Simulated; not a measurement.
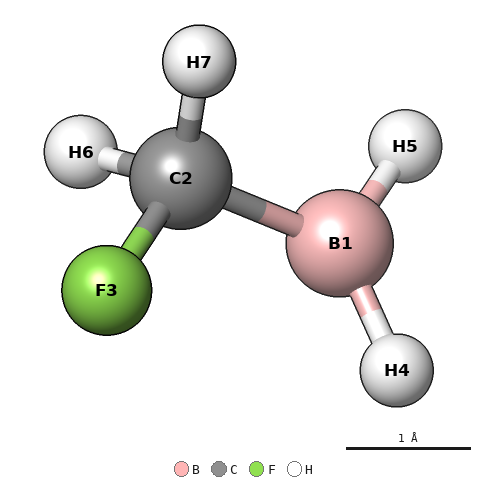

The picture comes from a calculation with the program.

Orthographic view with a scale bar. Geometry: atoms displaced at random (about 0.03 Å) from a stationary point of GFN2-xTB.

Write Cartesian coordinates in Å in the frame of the picture: x to the right, y up, z towards the viewer, origin at the mean of the atomic positions.

```xyz
7
CH4BF
B    0.77  -0.30  -0.47
C   -0.51   0.22   0.29
F   -1.11  -0.68   1.16
H    1.23  -1.33  -0.21
H    1.30   0.48  -1.19
H   -1.32   0.44  -0.44
H   -0.36   1.17   0.86
```

The CCSD(T)/def2-TZVPP run behind this (7 atoms in its input) took 46 s of wall time on 4 threads (processor not recorded). The program was a development build.
